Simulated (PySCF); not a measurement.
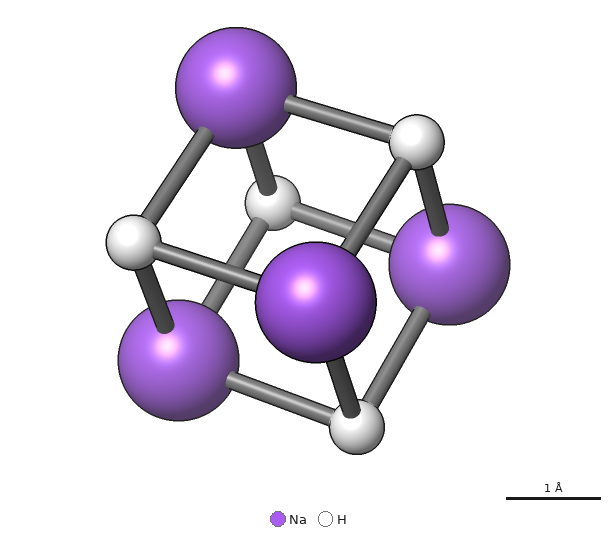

The computed structure is the end point of a PBE0-D3(BJ)/def2-SVP optimisation. No frequency run is at hand to confirm it as a minimum.

Count the atoms of each element.

Na₄H₄, 8 atoms: 4 sodium and 4 hydrogen.

Count the bonded pairs by element.

12 Na–H. Sticks follow a distance rule.

How many atoms are distinct by symmetry?

2: 4 Na, 4 H.

Timing: the PBE0-D3(BJ)/def2-SVP geometry optimisation behind this (8 atoms in its input) took 28 s of wall time on one thread (processor not recorded).
